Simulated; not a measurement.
## The WGe2N4 monolayer under a gate

Aim: charge, voltage and capacitance of the WGe2N4 monolayer in a field-effect set-up.

Method: plane-wave DFT, PBE-D3(BJ), built-in PAW.

**1. Set-up**

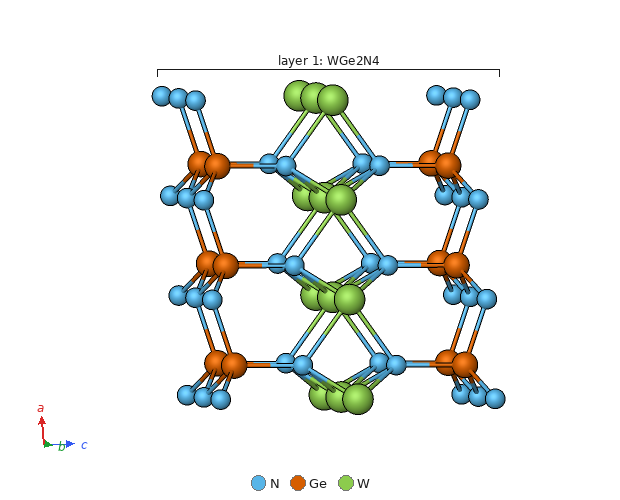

Start, viewed from the side, with the c axis across the page; nitrogen blue, germanium orange, tungsten green. 3×2×1 cells are drawn. Bonds to atoms that aren't drawn are left out. Some periodic images of atoms are drawn too.

The cell holds 7 atoms: 4 N, 2 Ge and 1 W. Cell: a = 3.020 Å, b = 3.020 Å, c = 45.765 Å, α = 90.0°, β = 90.0°, γ = 120.0°. Vacuum lies along c.

As a file:

```xyz
7
Lattice="3.0200 0.0000 0.0000 -1.5100 2.6154 0.0000 0.0000 0.0000 45.7645" Properties=species:S:1:pos:R:3
N     0.0000    0.0000   19.2000
Ge    0.0000    1.7436   19.7878
N     0.0000    1.7436   21.6278
W     0.0000    0.0000   22.8823
N     0.0000    1.7436   24.1368
Ge    0.0000    1.7436   25.9768
N     0.0000    0.0000   26.5645
```

**2. Relaxation**

The starting cell is a guess, so the in-plane lattice and the atoms are relaxed first, with the slab cut off from its images along the normal.

Input file input.yaml:

```yaml
crystal:
  lattice:
    - [3.02, 0.0, 0.0]
    - [-1.51, 2.6153967194, 0.0]
    - [0.0, 0.0, 45.7645285836]
  atoms:
    - { symbol: "N", position: [0.0, 0.0, 0.4195389004] }
    - { symbol: Ge, position: [0.3333333333, 0.6666666667, 0.4323821251] }
    - { symbol: "N", position: [0.3333333333, 0.6666666667, 0.4725879364] }
    - { symbol: W, position: [0.0, 0.0, 0.5] }
    - { symbol: "N", position: [0.3333333333, 0.6666666667, 0.5274120636] }
    - { symbol: Ge, position: [0.3333333333, 0.6666666667, 0.5676178749] }
    - { symbol: "N", position: [0.0, 0.0, 0.5804610996] }
  periodic: [true, true, false]
kpoints:
  mp_grid: { grid: [12, 12, 1] }
hamiltonian:
  xc: pbe
  dispersion: d3bj
scf:
  occupations: { method: fermi_dirac, width: 0.05 }
  convergence: { dr2_threshold: 1.0e-09 }
relax:
  f_tol: 0.004
  max_steps: 90
  cell: {}
output:
  write_potential: true
  write_density: true
  volumetric_format: npy
```

Run with:

```console
$ dft run input.yaml --threads 4 --pin off --max-ram 16384MiB --backend cpu --events-out ev --progress --plain --runs-dir out
```

Numbers of over 12 decimals in the logs are rounded to 6 here.

Output:

```text
Warning: relax.cell: scf.convergence.dr2_threshold = 1e-9 eV is looser than the 2.32151794471e-10 eV advised for a relaxation that steers and ends on the stress (1e-10 eV for each atom of the cell: 7, times the square of relax.cell.stress_2d_tol = 0.05 N/m over 17.4 Å (the atoms' height at the walk's start and 5 Å past either face), 2.879e-2 GPa, over a crystal's default 0.05). What an SCF threshold leaves in a stress goes as its square root, and in the free energy as the threshold itself, and one threshold admits the most on a small cell: [figures from the program's tests cut] Set scf.convergence.dr2_threshold to 2.32151794471e-10 eV or tighter. [rest of the remark cut]
Engine: dft, x86_64-unknown-linux-gnu
Pseudopotentials: kind: paw
Pseudopotential: N, paw, valence charge 5, recommended cutoff 420 eV (normal), N.paw
Pseudopotential: Ge, paw, valence charge 14, recommended cutoff 420 eV (normal), Ge.paw
Pseudopotential: W, paw, valence charge 14, recommended cutoff 420 eV (normal), W.paw
Functional definition: PBE
  parameter kappa = 0.804
  parameter beta = 0.066725
  exchange = pbe_x(kappa = kappa, mu = beta*pi^2/3)
  correlation = pbe_c(beta = beta)
Crystal: 7 atoms, lattice volume = 361.471 Å³
Basis set: ecut = 420 eV, 6921 PW (Γ), exchange–correlation on 48×48×640 points (8 copies of the dense FFT grid, shifted against one another)
Bands: 38, of which v1, the nominal top of the filled ones, is band 31 counted from 1 (30 counted from 0)
Symmetry: 12 space group operations
Space group: P-6m2 (ITA 187), of the structure as read, at distance tolerance 7.1e-5 Å
k-points: 19 of 144 (time reversal used)
Non-local potential: N, projectors of the file, l = 0: 2, l = 1: 2, l = 2: 1
Non-local potential: Ge, projectors of the file, l = 0: 2, l = 1: 2, l = 2: 3, l = 3: 1
Non-local potential: W, projectors of the file, l = 0: 3, l = 1: 2, l = 2: 2, l = 3: 1
PAW form: soft (Blöchl's): semilocal exchange-correlation on the pseudo side does not see the compensation charge
PAW one-centre angular grid: N, 110 points (default); XC on 64 Gauss nodes
PAW one-centre angular grid: Ge, 590 points (default); XC on 64 Gauss nodes
PAW one-centre angular grid: W, 590 points (default); XC on 64 Gauss nodes
Initial density: superposition of atomic densities (neutral atoms: chi_scale 0, normalization atom), corrected by the library's trained network
Initial wavefunctions: pseudopotential atomic-orbital guess
Functional: x = pbe(κ = 0.804, μ = 0.219515), c = pbe(β = 0.066725)
SCF iter   1: F=—  HF=-20513.803941 eV  |F-HF|=—  |Δ(HF+E_count)|=         —  Δρ=2.59e-3  dr2=2.75e-2  ethr=1.77e-3  ⟨swp⟩=14.7  Hψ=5131  notcnv=0  defer=1
preconditioner: auto → Resta (q_TF=auto, 2.034 Å⁻¹)  ε∞=1.6  [insulator: Δε(μ)=1.711 eV  Ē_g=18.093 eV  σ=0.050 eV  W_gap=1.00  n_scr=28 (ndim 8)  ℏωp=14.4 eV  f_vac=0.768  D(μ)=0.00/eV (n_scr^D=0)  ε∞_Penn≈1.6  vacuum switching on, ρ_ref=2.4e-2 e/Å³]
SCF iter   2: F=—  HF=-20513.806317 eV  |F-HF|=—  |Δ(HF+E_count)|=   2.38e-3  Δρ=1.85e-3  dr2=1.48e-2  ethr=4.44e-5  ⟨swp⟩=4.5  Hψ=2291  notcnv=0  defer=33
SCF iter   3: F=—  HF=-20513.804773 eV  |F-HF|=—  |Δ(HF+E_count)|=   1.54e-3  Δρ=9.49e-4  dr2=1.73e-3  ethr=2.39e-5  ⟨swp⟩=2.8  Hψ=1149  notcnv=0  defer=33
SCF iter   4: F=—  HF=-20513.805806 eV  |F-HF|=—  |Δ(HF+E_count)|=   1.03e-3  Δρ=3.42e-4  dr2=4.65e-4  ethr=2.79e-6  ⟨swp⟩=3.9  Hψ=1711  notcnv=0  defer=33
SCF iter   5: F=—  HF=-20513.805841 eV  |F-HF|=—  |Δ(HF+E_count)|=   3.50e-5  Δρ=1.05e-4  dr2=1.74e-5  ethr=7.50e-7  ⟨swp⟩=3.2  Hψ=1388  notcnv=0  defer=33
SCF iter   6: F=—  HF=-20513.805886 eV  |F-HF|=—  |Δ(HF+E_count)|=   4.50e-5  Δρ=4.71e-5  dr2=3.87e-6  ethr=2.81e-8  ⟨swp⟩=3.6  Hψ=1745  notcnv=0  defer=33
SCF iter   7: F=—  HF=-20513.805958 eV  |F-HF|=—  |Δ(HF+E_count)|=   7.13e-5  Δρ=1.76e-5  dr2=4.41e-7  ethr=6.24e-9  ⟨swp⟩=3.4  Hψ=1598  notcnv=0  defer=33
SCF iter   8: F=—  HF=-20513.805958 eV  |F-HF|=—  |Δ(HF+E_count)|=   6.71e-7  Δρ=3.59e-6  dr2=3.27e-8  ethr=7.11e-10  ⟨swp⟩=3.5  Hψ=1594  notcnv=0  defer=33
SCF iter   9: F=—  HF=-20513.805958 eV  |F-HF|=—  |Δ(HF+E_count)|=   6.71e-8  Δρ=1.17e-6  dr2=2.20e-9  ethr=5.28e-11  ⟨swp⟩=3.2  Hψ=1501  notcnv=0  defer=33
SCF iter  10: F=-20513.805958 eV  HF=-20513.805958 eV  |F-HF|=6.51e-10  |Δ(HF+E_count)|=   2.89e-8  Δρ=2.38e-7  dr2=9.74e-11  ethr=1.61e-12  ⟨swp⟩=14.1  Hψ=6452  notcnv=0
SCF 1 converged in 10 iterations: F = -20513.805958 eV  dr2 = 9.74e-11
  greatest PAW one-centre occupation: 1.000 electrons in one spin orbital (limit 2), on the W atom at site 3 (counted from 0), in its partial waves of l = 0
relax step   1: F+E_penalty+E_count = -20513.80595829 eV  Δ(F+E_penalty+E_count) = +0.000e0 eV  max|allowed force component| = 1.573e0 eV/Å  Δτ_max = 0.0000 Å  P = -4.715 N/m  Ω = 361.471 Å³  fix = [c, alpha, beta]  reactions: c -0.000 N/m  (10 SCF iters, accepted)
Crystal: 7 atoms, lattice volume = 355.782 Å³
Basis set: ecut = 420 eV, 6741 PW (Γ), exchange–correlation on 48×48×640 points (8 copies of the dense FFT grid, shifted against one another)
Initial density: handed on by an earlier stage of this run
Initial wavefunctions: those handed on with the density
iter 1 solved again at ethr=8.49e-5 eV; its pass at ethr=3.10e-3 eV (dr2=5.26e-2 eV) is discarded
SCF iter   1: F=—  HF=-20513.906566 eV  |F-HF|=—  |Δ(HF+E_count)|=         —  Δρ=3.19e-3  dr2=5.27e-2  ethr=8.49e-5  ⟨swp⟩=3.4  Hψ=5427  notcnv=0  defer=1
preconditioner: auto → Resta (q_TF=auto, 2.039 Å⁻¹)  ε∞=1.6  [insulator: Δε(μ)=1.458 eV  Ē_g=18.215 eV  σ=0.050 eV  W_gap=1.00  n_scr=28 (ndim 8)  ℏωp=14.5 eV  f_vac=0.769  D(μ)=0.00/eV (n_scr^D=0)  ε∞_Penn≈1.6  vacuum switching on, ρ_ref=2.4e-2 e/Å³]
SCF iter   2: F=—  HF=-20513.891646 eV  |F-HF|=—  |Δ(HF+E_count)|=   1.49e-2  Δρ=1.29e-3  dr2=7.40e-3  ethr=8.49e-5  ⟨swp⟩=3.5  Hψ=1198  notcnv=0  defer=1
SCF iter   3: F=—  HF=-20513.891190 eV  |F-HF|=—  |Δ(HF+E_count)|=   4.56e-4  Δρ=8.80e-4  dr2=3.81e-3  ethr=1.19e-5  ⟨swp⟩=3.7  Hψ=1613  notcnv=0  defer=1
SCF iter   4: F=—  HF=-20513.890624 eV  |F-HF|=—  |Δ(HF+E_count)|=   5.66e-4  Δρ=3.66e-4  dr2=2.74e-4  ethr=6.15e-6  ⟨swp⟩=2.8  Hψ=1236  notcnv=0  defer=10
SCF iter   5: F=—  HF=-20513.890610 eV  |F-HF|=—  |Δ(HF+E_count)|=   1.44e-5  Δρ=1.55e-4  dr2=6.71e-5  ethr=4.42e-7  ⟨swp⟩=4.3  Hψ=1709  notcnv=0  defer=11
SCF iter   6: F=—  HF=-20513.890579 eV  |F-HF|=—  |Δ(HF+E_count)|=   3.04e-5  Δρ=4.78e-5  dr2=7.62e-6  ethr=1.08e-7  ⟨swp⟩=3.3  Hψ=1371  notcnv=0  defer=11
SCF iter   7: F=—  HF=-20513.890584 eV  |F-HF|=—  |Δ(HF+E_count)|=   4.52e-6  Δρ=1.76e-5  dr2=5.92e-7  ethr=1.23e-8  ⟨swp⟩=3.4  Hψ=1374  notcnv=0  defer=11
[...]
SCF iter   9: F=—  HF=-20513.901102 eV  |F-HF|=—  |Δ(HF+E_count)|=   5.21e-8  Δρ=1.38e-6  dr2=5.40e-9  ethr=8.94e-11  ⟨swp⟩=2.8  Hψ=1466  notcnv=0  defer=4
SCF iter  10: F=-20513.901102 eV  HF=-20513.901102 eV  |F-HF|=5.71e-10  |Δ(HF+E_count)|=   2.00e-9  Δρ=4.25e-7  dr2=4.91e-10  ethr=1.61e-12  ⟨swp⟩=14.8  Hψ=6811  notcnv=0
SCF 3 converged in 10 iterations: F = -20513.901102 eV  dr2 = 4.91e-10
relax step   3: F+E_penalty+E_count = -20513.90110237 eV  Δ(F+E_penalty+E_count) = -1.045e-2 eV  max|allowed force component| = 9.545e-2 eV/Å  Δτ_max = 0.0428 Å  P = +0.895 N/m  Ω = 354.983 Å³  energy of the carried Pulay correction = +4.408e-3 eV  fix = [c, alpha, beta]  reactions: c +0.000 N/m  (10 SCF iters, accepted)
[...]
relax step   4: F+E_penalty+E_count = -20513.90161005 eV  Δ(F+E_penalty+E_count) = -5.077e-4 eV  max|allowed force component| = 1.758e-2 eV/Å  Δτ_max = 0.0084 Å  P = -0.061 N/m  Ω = 356.269 Å³  energy of the carried Pulay correction = +3.528e-3 eV  fix = [c, alpha, beta]  reactions: c -0.000 N/m  (9 SCF iters, accepted)
[...]
relax step   5: F+E_penalty+E_count = -20513.90170881 eV  Δ(F+E_penalty+E_count) = -9.876e-5 eV  max|allowed force component| = 5.957e-3 eV/Å  Δτ_max = 0.0006 Å  P = +0.022 N/m  Ω = 356.152 Å³  energy of the carried Pulay correction = +3.608e-3 eV  fix = [c, alpha, beta]  reactions: c +0.000 N/m  (6 SCF iters, accepted)
[...]
relax step   6: F+E_penalty+E_count = -20513.90170723 eV  Δ(F+E_penalty+E_count) = +1.580e-6 eV  max|allowed force component| = 3.538e-4 eV/Å  Δτ_max = 0.0003 Å  P = +0.002 N/m  Ω = 356.156 Å³  energy of the carried Pulay correction = +3.605e-3 eV  fix = [c, alpha, beta]  reactions: c +0.000 N/m  (6 SCF iters, accepted)
[...]
relax step   7: F+E_penalty+E_count = -20513.89830397 eV  Δ(F+E_penalty+E_count) = +3.403e-3 eV  max|allowed force component| = 3.192e-4 eV/Å  Δτ_max = 0.0000 Å  P = -0.075 N/m  Ω = 356.156 Å³  fix = [c, alpha, beta]  reactions: c -0.000 N/m  stress off target by 7.47e-2 N/m on what of the cell is left free  SCF on the basis re-selected at this cell (its energy is not comparable with the rows above)  (6 SCF iters)
[...]
relax step   8: F+E_penalty+E_count = -20513.89836473 eV  Δ(F+E_penalty+E_count) = -6.076e-5 eV  max|allowed force component| = 1.444e-4 eV/Å  Δτ_max = 0.0002 Å  P = -0.003 N/m  Ω = 356.074 Å³  energy of the carried Pulay correction = +5.645e-5 eV  fix = [c, alpha, beta]  reactions: c -0.000 N/m  (6 SCF iters, accepted)
iter 1 solved again at ethr=1.94e-7 eV; its pass at ethr=3.10e-3 eV (dr2=1.20e-4 eV) is discarded
SCF iter   1: F=—  HF=-20513.898209 eV  |F-HF|=—  |Δ(HF+E_count)|=         —  Δρ=9.79e-7  dr2=2.55e-9  ethr=1.94e-7  ⟨swp⟩=7.3  Hψ=9195  notcnv=0
eigensolver tolerance schedule: the retry pair's looser diagonalisation over-reported the residual by 47135.64 of it (diagonalisation noise at an unbounded share of the residual, at the tolerance the schedule requests for it); recorded, not acted on — ethr = c·dr2/N_el stays at c = 1.0e-1
SCF iter   2: F=—  HF=-20513.898320 eV  |F-HF|=—  |Δ(HF+E_count)|=   1.11e-4  Δρ=6.26e-7  dr2=4.17e-9  ethr=4.11e-12  ⟨swp⟩=8.2  Hψ=3800  notcnv=0
SCF iter   3: F=-20513.898320 eV  HF=-20513.898320 eV  |F-HF|=5.02e-10  |Δ(HF+E_count)|=  8.44e-10  Δρ=4.00e-7  dr2=3.36e-10  ethr=1.61e-12  ⟨swp⟩=18.8  Hψ=7594  notcnv=0
SCF 9 converged in 3 iterations: F = -20513.898320 eV  dr2 = 3.36e-10
relax step   9: F+E_penalty+E_count = -20513.89832009 eV  Δ(F+E_penalty+E_count) = +4.464e-5 eV  max|allowed force component| = 1.565e-4 eV/Å  Δτ_max = 0.0000 Å  P = -0.003 N/m  Ω = 356.074 Å³  fix = [c, alpha, beta]  reactions: c -0.000 N/m  stress off target by 3.32e-3 N/m on what of the cell is left free  SCF on the basis re-selected at this cell (its energy is not comparable with the rows above)  (3 SCF iters)
basis re-selected at this cell: Δ(F+E_penalty+E_count) = +4.464e-5 eV, ΔP = -0.001 N/m vs the last step (what re-selecting the basis moved, of the pressure what is left beyond the Pulay correction that the steps carried, after the strain that the cell walked since its last selection, with what the two solves' SCF thresholds leave and, on support functions, any second-order correction that the steps lacked; it is no m [...]
WARN: The output density's exchange-correlation potential varies sharply where the density is thin. Do not read a vacuum level from v_tot or v_xc, or from such a field of the output density. On a cell that repeats whose density bears no net charge and no dipole along the vacuum's axis use v_es (v_loc + v_h of the components); under efield.dipole_correction with no amplitude use v_es + v_field, which holds any externa [...]
SCF converged after 3 iterations
Free energy (F): -20513.898320 eV
Harris-Foulkes:  -20513.898320 eV  (|F-HF|=5.02e-10)
Internal energy: -20513.898320 eV  (E = F + TS)
E sigma→0 (E₀):  -20513.898320 eV
Fermi energy:    -4.641869 eV
--- Per-component energies (eV) ---
  E_band       = -1486.434086
  E_kinetic    = 1198.599974
  E_local      = -380805.186691  (includes V_loc(G=0)·N_el)
  E_nonlocal   = 1028.954637
  E_hartree    = 189302.722916
  E_xc         = -658.256594
  E_vxc        = -673.766188  (∫ρ·V_xc dr)
  E_paw        = -13119.202559  (= ΣΔE_a)
  E_vpaw       = -840.478121  (= ΣTr[D̂ρ^β])
  E_aug_tail   = 0.000967  (compensation charges beyond the density's cutoff)
  E_ewald      = 182540.165944
  E_disp       = -1.696914  (pairwise vdW)
  E_smearing   = -0.000000  (= −TS)
  E_closure    = -0.000000  (closes the sum)
  Σ components = -20513.898320   (vs F -20513.898320, Δ=0.00e0)
--- Forces (eV/Å), atoms counted from 1 ---
  atom   1  N      0.00000000    -0.00000000     0.00004839
  atom   2  Ge     0.00000000     0.00000000    -0.00014315
  atom   3  N     -0.00000000    -0.00000000     0.00015652
  atom   4  W     -0.00000000    -0.00000000     0.00000000
  atom   5  N      0.00000000    -0.00000000    -0.00015652
  atom   6  Ge     0.00000000     0.00000000     0.00014315
  atom   7  N      0.00000000    -0.00000000    -0.00004839
  max |Σ_I F_I| component: 1.22e-15 eV/Å
--- 2D stress c σ (N/m, compression-positive) ---
       -0.003324       0.000000       0.000000
        0.000000      -0.003324       0.000000
        0.000000       0.000000       0.000000
  P = ½ c Tr σ = -0.0033 N/m
--- Band table (eV; the first three rows and the last of 19) ---
  k-point 0: bands = [... 27 lower, -8.1378, -8.1378, -7.5834, -5.5512, -3.4468, -3.2494, -2.3718, -2.3718, ... 3 higher]
  k-point 1: bands = [... 27 lower, -8.4013, -8.2646, -7.4497, -5.4717, -3.4120, -3.1807, -2.3917, -2.0843, ... 3 higher]
  k-point 2: bands = [... 27 lower, -8.6742, -8.5896, -7.4990, -5.7907, -3.3746, -2.9204, -2.4275, -1.5457, ... 3 higher]
  k-point 18: bands = [... 27 lower, -9.4377, -8.0139, -7.4621, -5.9817, -3.8697, -1.7949, -1.7752, -0.8402, ... 3 higher]
  the weakly bound empty levels are not read free of the cell's end (no_gap_told)
--- Relaxed structure (7 steps of the walk, 7 accepted, 2 SCFs on fresh bases) ---
  F+E_penalty+E_count = -20513.89832009 eV   max|allowed force component| = 1.565e-4 eV/Å   (the final SCF, on the basis selected at the relaxed cell)
  cell:  # Å, volume = 356.0740 Å³
    - [2.997370, 0.0, 0.0]
    - [-1.498685, 2.595798, 0.0]
    - [0.0, 0.0, 45.7645285836]
  atoms:
    - { symbol: N, position: [1.0573552618554996e-17, -5.1357255561990646e-17, 0.418360] }
    - { symbol: Ge, position: [0.333333, 0.666667, 0.432260] }
    - { symbol: N, position: [0.333333, 0.666667, 0.473281] }
    - { symbol: W, position: [1.057355261855499e-17, -5.1357255561990646e-17, 0.5] }
    - { symbol: N, position: [0.333333, 0.666667, 0.526719] }
    - { symbol: Ge, position: [0.333333, 0.666667, 0.567740] }
    - { symbol: N, position: [1.0573552618554996e-17, -5.1357255561990646e-17, 0.581640] }
```

Elapsed: 47 s, on 4 threads of Intel Xeon Platinum 8375C at 2.90GHz (Ice Lake), shared host; peak memory 0.89 GiB; 3 min of CPU time.

Step by step:

| step | energy less that of the first step (eV) | largest force component (eV/Å) | volume (Å³) |
| --- | --- | --- | --- |
| 1 | 0.0000 | 1.5731 | 361.47 |
| 2 | -0.0847 | 0.2852 | 355.78 |
| 3 | -0.0951 | 0.0954 | 354.98 |
| 4 | -0.0957 | 0.0176 | 356.27 |
| 5 | -0.0958 | 0.0060 | 356.15 |
| 6 | -0.0957 | 0.0004 | 356.16 |
| 7* | -0.0923 | 0.0003 | 356.16 |
| 8 | -0.0924 | 0.0001 | 356.07 |
| 9* | -0.0924 | 0.0002 | 356.07 |

Relaxation steps marked * repeat the geometry before them on a plane-wave basis chosen anew for their cell, so energy and pressure can jump there.

The run keeps the 12 symmetry operations that it works with, so distortions that break them were not tested.

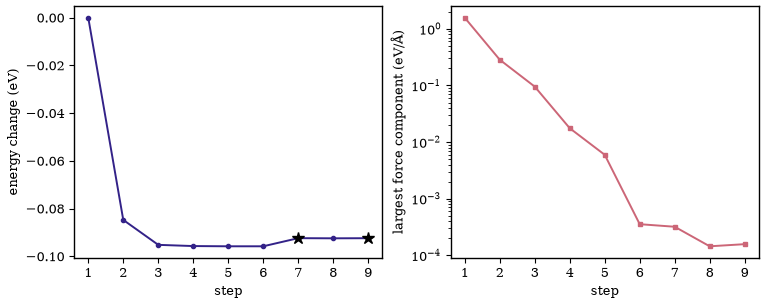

Energy and largest force along the relaxation. Stars mark steps on a basis chosen anew.

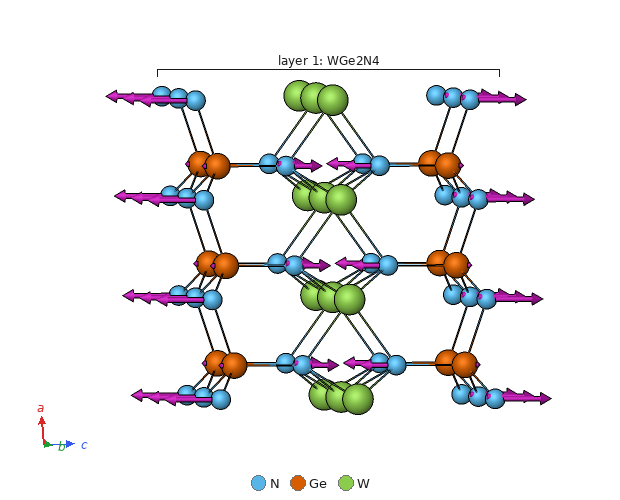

Displacements in the relaxation, exaggerated, measured against the changing cell; the longest in the cell stands for 0.05 Å. Bonds to atoms that aren't drawn are left out. 3×2×1 cells are drawn. Some periodic images of atoms are drawn too.

| cell as run | before | after | change |
| --- | --- | --- | --- |
| a (Å) | 3.020 | 2.997 | -0.7 % |
| b (Å) | 3.020 | 2.997 | -0.7 % |

The atoms that moved most (Å, along periodic axes as changes of fractional coordinates times the final cell, across vacuum about the mean position):

| atom | dx | dy | dz | length |
| --- | --- | --- | --- | --- |
| N7 | 0.000 | 0.000 | 0.054 | 0.054 |
| N1 | 0.000 | 0.000 | -0.054 | 0.054 |
| N3 | 0.000 | 0.000 | 0.032 | 0.032 |
| N5 | 0.000 | 0.000 | -0.032 | 0.032 |
| Ge6 | 0.000 | 0.000 | 0.006 | 0.006 |
| Ge2 | 0.000 | 0.000 | -0.006 | 0.006 |

Final coordinates:

```xyz
7
Lattice="2.9974 0.0000 0.0000 -1.4987 2.5958 0.0000 0.0000 0.0000 45.7645" Properties=species:S:1:pos:R:3
N     0.0000    0.0000   19.1460
Ge    0.0000    1.7305   19.7822
N     0.0000    1.7305   21.6595
W     0.0000    0.0000   22.8823
N     0.0000    1.7305   24.1050
Ge    0.0000    1.7305   25.9824
N     0.0000    0.0000   26.6185
```

The lattice constant a goes from 3.020 to 2.997 Å.

(Part 1 of 4 ends here.)

[Logs are printed without paths, hosts, clocks, repeated set-up lines and the standing remarks that a program may print on its own settings, such as how far it seeks lower states.]

[Hosts, paths, dates, database ids (printed as entryN), source tags and the programs' standing remarks are cut or masked in the printed files.]

[Maps of the electrostatic potential energy from the program leave out the sawtooth potential of an applied field or a dipole correction, so their vacuum need not be flat; planar profiles and work functions include it.]
